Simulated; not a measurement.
# The potential across Ca/Ni(111)

A slab of Ca/Ni(111) between vacuum on both sides (PBE, 6 × 6 k-points in the plane). The curve is the electrostatic potential energy of an electron, averaged over planes parallel to the surface; zero is the Fermi level.

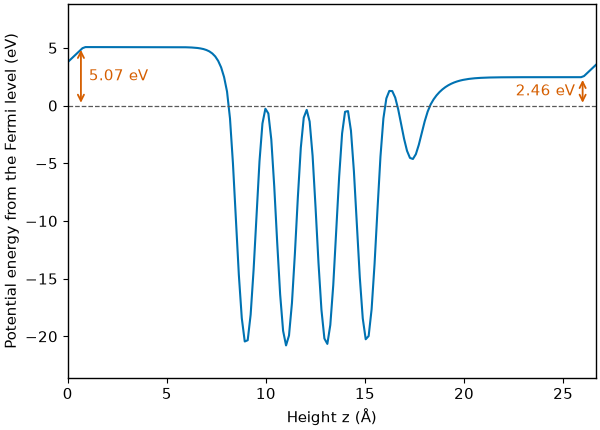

Away from the slab the potential is flat, and its height above the Fermi level is the work function: 2.46 eV on the upper face and 5.07 eV on the lower one. The difference of 2.61 eV is the step that the slab's dipole makes between its two sides. The kink at the cell's edge is the counter-step of the dipole correction. There is one Ca atom to 21.5 Å² of surface. Ca sits on the upper face alone, in fcc hollows; whether it would rather sit elsewhere isn't told here. The lower face is bare. Near the atoms the curve depends on how their cores are smoothed; only its flat parts count here. With so few layers the work function can still change by about a tenth of an eV as the slab grows.

Values given without a source come from calculations.

Measured cost: 10 min on 4 threads of Arm Neoverse V1, shared host (relaxation of atoms and DOS, PBE, spin-polarised, CaNi16, 17 atoms, k-mesh 6×6×1, cutoff 420 eV).
